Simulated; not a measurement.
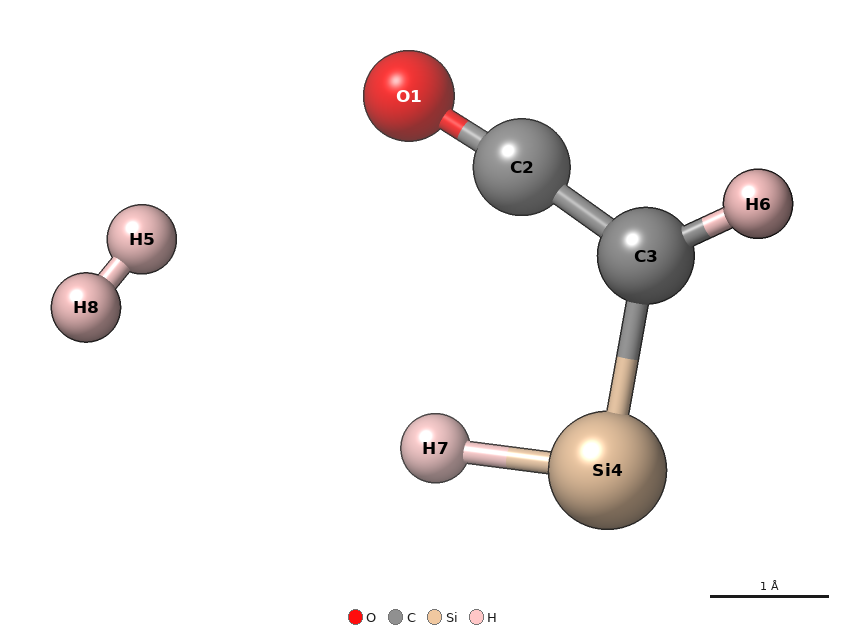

Orthographic view. Atoms fade into the background with distance from the viewer. The geometry was computed by an optimisation with PBE-D4/def2-SVP. No frequency run is at hand to confirm it as a minimum.

Give the distance matrix in Å.

```
atom    O1    C2    C3   Si4    H5    H6    H7    H8
  O1  0.00                                          
  C2  1.17  0.00                                    
  C3  2.51  1.34  0.00                              
 Si4  3.63  2.69  1.86  0.00                        
  H5  2.63  3.30  4.29  4.42  0.00                  
  H6  3.25  2.13  1.10  2.65  5.27  0.00            
  H7  3.01  2.52  2.50  1.55  3.11  3.57  0.00      
  H8  3.35  3.91  4.78  4.65  0.77  5.79  3.27  0.00
```

The calculation behind this (8 atoms in its input) took 99 s of wall time on 2 threads of Arm Neoverse V1. The host was shared with other jobs. The program was a development build.
